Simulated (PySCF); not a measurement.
**GeAt (doublet): density, localisation and related maps**

```xyz
2

Ge    0.0000    0.0000   -1.9474
At    0.0000    0.0000    0.6856
```

Core potentials replace the inner electrons of At.

All numbers below come from PBE0/def2-SVP, non-relativistic Hamiltonian with scalar-relativistic core potentials where named, at a bond length of 2.633 Å (PySCF 2.14.0).

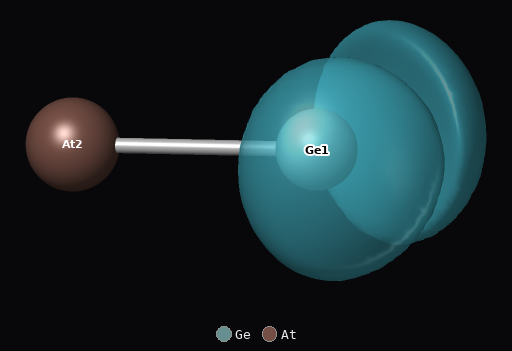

Figure 1. Isosurface of the electron localisation function at 0.85 (cyan), seen from one side. Core shells and regions of very low density are left out.

> Identify the bonds, lone pairs and shells in this picture.

The ELF exceeds this value in two lobes on Ge, pointing away from the bonds (non-bonding electrons). Along the contacts the grid gives the following. Ge–At (2.63 Å): the ELF reaches about 0.60 near the midpoint.

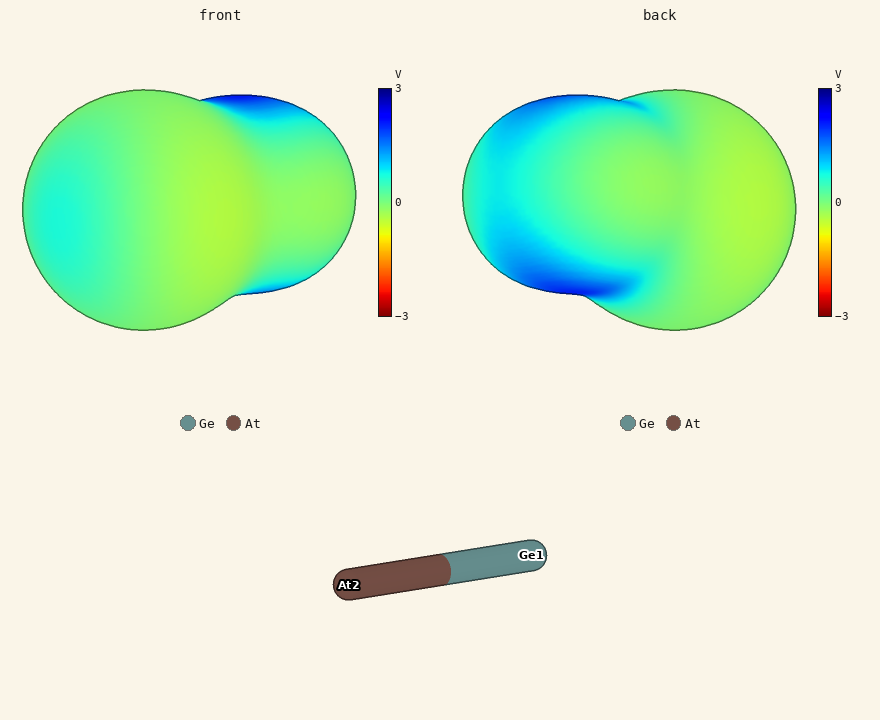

Figure 2. The molecular electrostatic potential painted on the density surface at 0.002 e/bohr³, seen from the front and from behind; red is negative and blue positive. The bare structure is drawn below in the same view.

> Which sites attract a positive test charge, and which a negative one?

A positive charge is drawn to the negative regions and a negative charge to the positive ones. The most negative region (about −0.4 V, or −9 kcal/mol for a unit charge) lies over At2, the most positive (about +2.0 V, or +46 kcal/mol for a unit charge) over Ge1.

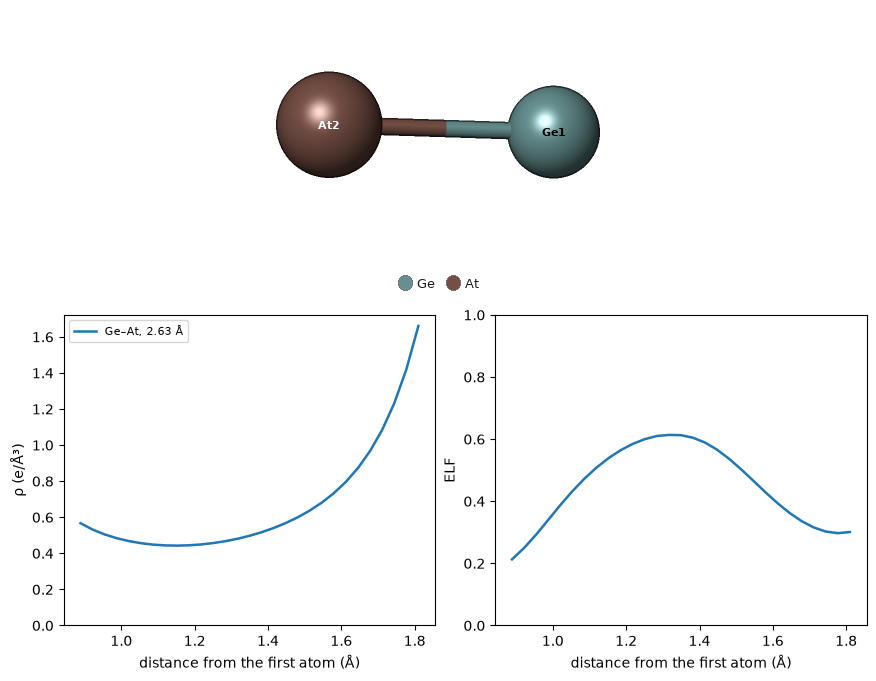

Figure 3. Electron density and electron localisation function along straight lines between neighbouring atoms. The curves leave out the atomic cores. The structure is drawn too.

> What can be read from the curves?

Ge–At (2.63 Å): ρ at the midpoint is about 0.48 e/Å³; the ELF reaches about 0.60 near the midpoint.
